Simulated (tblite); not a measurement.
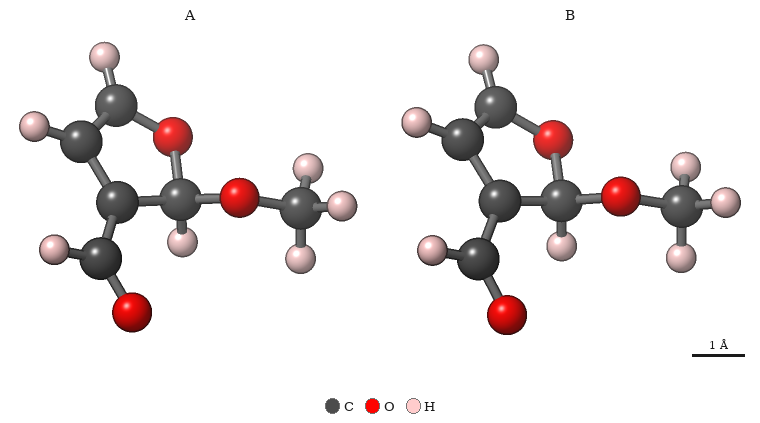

Two geometries of C6H7O3 (multiplicity 2), drawn at one scale. One is the start of a relaxation, the other its converged end. A ball-and-stick model, seen from a free direction.

Method: GFN2-xTB geometry optimisation, gas phase in tblite 0.8.0. 

Q: Which one is relaxed?

A: Structure A is the relaxed one. The energy falls by 20.4 kJ/mol in 57 geometry steps. An O atom moves most after the best rigid fit: 0.18 Å. Largest moves by element: O 0.18 Å, H 0.13 Å, C 0.06 Å. Some distances before and after: C–O 1.391 → 1.336 Å, C–C 1.328 → 1.370 Å, C–O 1.406 → 1.380 Å, C–C 1.421 → 1.398 Å. Bond angles that change, for instance: C–O–C 104.3° → 107.8°, O–C–C 116.5° → 113.5°, C–C–O 122.6° → 125.5°.

Cost: the GFN2-xTB geometry optimisation behind this (16 atoms in its input) took 0.34 s on one thread of Arm Neoverse V1, with a peak memory of 0.24 GiB. The host was shared with other jobs, which can slow a run.
